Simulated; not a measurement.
## BiN (model cell, started as rocksalt type), mode at Γ of 204.1i cm⁻¹, pattern of space group no. 160: energy from the parent against largest atomic shift, fitted and tested on a withheld row

System: BiN (model cell, started as rocksalt type), mode at Γ of 204.1i cm⁻¹, pattern of space group no. 160, 1 Bi and 1 N in the cell. Cell as run: a = 3.593, b = 3.593, c = 3.593 Å, angles 60.0, 60.0, 60.0°, 2 atoms. From the study “BiN (model cell, started as rocksalt type): following an unstable mode”.

Method: DFT PBEsol, scalar-relativistic, plane waves, PAW. Settings shared by all rows: cutoff 420 eV, 12×12×12 k-mesh. Each path keeps the symmetry of its pattern, so a lower phase may lie along a pattern not tried. Spin-orbit coupling is left out, which can matter for the heavy elements here.

The table, with one value held back:

```csv
largest atomic shift (Å),energy from the parent (meV/atom)
0,0.00
0.04,-0.90
0.08,?
0.14,-9.50
0.22,-18.51
0.32,-23.28
0.45,-2.91
0.6,74.09
```

Q: Fit the rows given and predict the energy from the parent at largest atomic shift = 0.08 Å.

**Law.** Measured from the parent, where it is zero, the energy is expanded in even powers of the amplitude, as for a mode whose two signs are alike. In symbols, E = c2 u² + c4 u⁴ + c6 u⁶, with energy from the parent in meV/atom.

**Fit.** Least squares on 6 rows gives c2 = -519.882, c4 = 3123.67 and c6 = -3077.82.

| largest atomic shift (Å) | computed | fit | computed − fit |
| --- | --- | --- | --- |
| 0.04 | -0.90 | -0.824 | -0.076 |
| 0.14 | -9.50 | -9.013 | -0.487 |
| 0.22 | -18.51 | -18.194 | -0.316 |
| 0.32 | -23.28 | -23.787 | 0.507 |
| 0.45 | -2.91 | -2.744 | -0.166 |
| 0.6 | 74.09 | 74.071 | 0.019 |

The quadratic term is negative, so the parent is unstable along this mode; the fit's minimum lies at u = 0.312 Å, 23.8 meV/atom down.

**Prediction.** At largest atomic shift = 0.08 Å the law predicts -3.200 meV/atom. The computed value is -3.46 meV/atom, 0.260 below the prediction. The row lies between fitted rows, so this is an interpolation. The miss is about equal to the rms residual of the fit, 0.323.

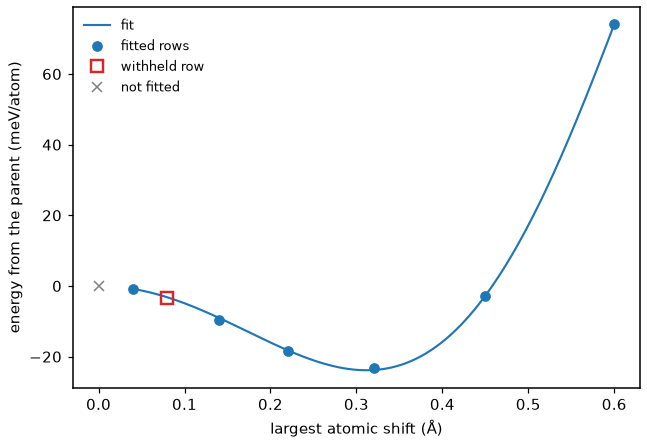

The rows, the fitted law and the withheld row.

Measured cost of this study's runs, whether or not they are used above (PBEsol, BiN, 2 atoms, cutoff 420 eV), all on 4 threads of Arm Neoverse V1, shared host:

| run | k-mesh | q-mesh | runs | wall time |
| --- | --- | --- | --- | --- |
| SCF | 6×6×6 | – | 1 | 0.9 s |
| cell relaxation | 8×8×8 | – | 1 | 1.9 s |
| cell relaxation | 10×10×10 | – | 2 | 2 to 5.9 s each |
| cell relaxation | 12×12×12 | – | 2 | 3.2 to 20 s each |
| DFPT phonons | 12×12×12 | – | 1 | 6.1 s |
| DFPT phonons | 12×12×12 | 4×4×4 | 1 | 3.6 min |
| SCF | 12×12×12 | – | 16 | 0.68 to 3 s each |
| DFPT phonons and Raman tensors | 10×10×10 | – | 1 | 6.4 min |

[Logs are printed without paths, hosts, clocks, repeated set-up lines and the standing remarks that a program may print on its own settings, such as how far it seeks lower states.]

[Hosts, paths, dates, database ids (printed as entryN), source tags and the programs' standing remarks are cut or masked in the printed files.]
